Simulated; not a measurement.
# Short-range order in 97GeO₂–3Na₂O (mol %) glass

A 97GeO₂–3Na₂O (mol %) glass at 3.66 g/cm³. 93 atoms were melted at 4000 K with the pair potential of Pedone and co-workers (2006) and cooled to 300 K at 60 K/ps. After that the atoms were relaxed with PBE in the fixed cell. At this density PBE finds a pressure of −2.3 GPa: the cell would rather shrink. g(r) compares the number of pairs at each distance with that of a uniform spread of atoms, here smoothed by 0.05 Å. Other pairs aren't drawn.

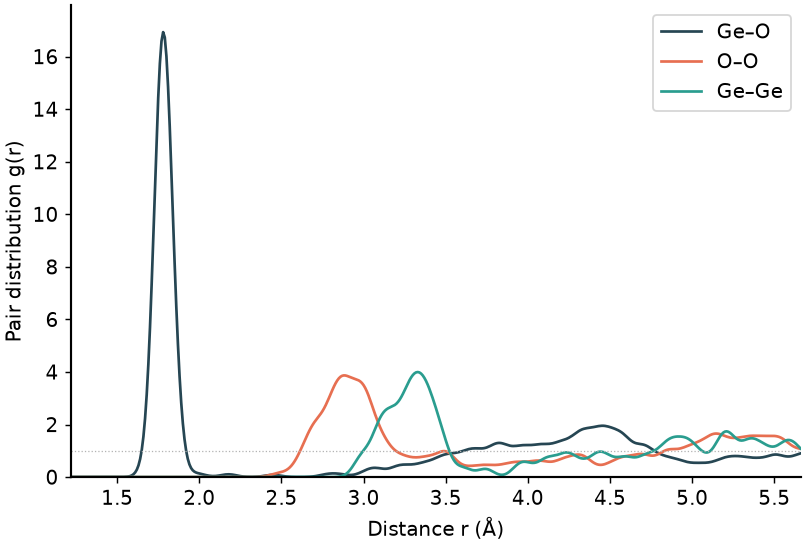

The Ge–O bonds average 1.80 Å, with a spread of 0.08 Å. Any cutoff between 2.46 and 2.77 Å counts the same neighbours: 4.10 for each Ge atom on average. The first O–O peak is at 2.91 Å, 1.62 times the bond length; in a regular tetrahedron the edge is 1.63 times the distance from the centre to a corner. Beyond 5.7 Å, half the width of the box, the cell's own copies would show.

Unless a measurement is named, the values are calculated.

Measured cost: 5.8 min on 4 threads of Intel Xeon Platinum 8488C (Sapphire Rapids), shared host (relaxation of atoms, PBE, Na2Ge30O61, 93 atoms, k-mesh 1×1×1, cutoff 420 eV).
